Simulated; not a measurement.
TaN: single-point calculation

- system: TaN (P6₃/mmc, 4 atoms in the cell)
- method: DFT, PBE, all-electron LAPW

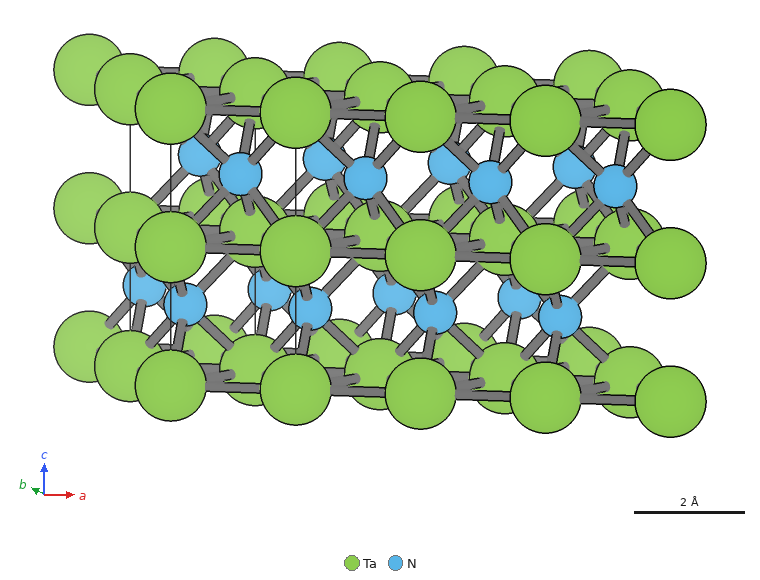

Figure 1. The structure (ball-and-stick view of the cell of the calculation, repeated 4 × 2 × 1, seen slightly off an axis).

## The input
```yaml
crystal:
  lattice:
    - [2.3257911335, 0.0, 0.0]
    - [-1.1628955668, 2.0141942055, 0.0]
    - [0.0, 0.0, 5.1190511236]
  atoms:
    - { symbol: Ta, position: [0.0, 0.0, 0.0], spin: 2.0 }
    - { symbol: Ta, position: [0.0, 0.0, 0.5] }
    - { symbol: "N", position: [0.3333333333, 0.6666666667, 0.25] }
    - { symbol: "N", position: [0.6666666667, 0.3333333333, 0.75] }
kpoints:
  mp_grid: { grid: [11, 11, 6] }
  band_path:
    path:
      - [0.0, 0.0, 0.0]
      - [0.5, 0.0, 0.0]
      - [0.3333333333, 0.3333333333, 0.0]
      - [0.0, 0.0, 0.0]
      - [0.0, 0.0, 0.5]
      - [0.5, 0.0, 0.5]
      - [0.3333333333, 0.3333333333, 0.5]
      - [0.0, 0.0, 0.5]
      - [0.5, 0.0, 0.5]
    npoints: 8
scf:
  occupations: { method: fermi_dirac, width: 0.08 }
  max_iter: 75
hamiltonian:
  xc: pbe
  pseudopotentials: { kind: all_electron, lapw: { basis_error: 0.001 } }
output:
  forces: true
  stress: true
  eigenvalues: true
  populations: true
```

Run on 1 thread of Intel Xeon (Granite Rapids), 32 GiB of memory available, shared host.

Launch command:
```bash
dft run input.yaml --threads 1 --pin off --max-ram 3072MiB --backend cpu --events-out ev --progress --plain --runs-dir out
```

## The program's output
```
Error: inconsistent input (magnetization.spin_polarized): false but per-atom `spin:`, `per_species`, `initial_magnetization`, `magnetic_field`, or `spin_locking` is set
```

## Outcome

```csv
quantity,value
outcome,refused by the program
space group (tolerance 0.01 Å),P6₃/mmc (194)
```

This input holds a deliberate fault: a moment without spin polarisation (`magnetization` and `crystal.atoms[0].spin`). The program refused the input: “inconsistent input (magnetization.spin_polarized): false but per-atom `spin:`, `per_species`, `initial_magnetization`, `magnetic_field`, or `spin_locking` is set”

Timing: the run behind this (4 atoms in its input) lasted 0.02 s of wall time on one thread of Intel Xeon 6975P-C (Granite Rapids). The machine was shared, and the program was a development build.
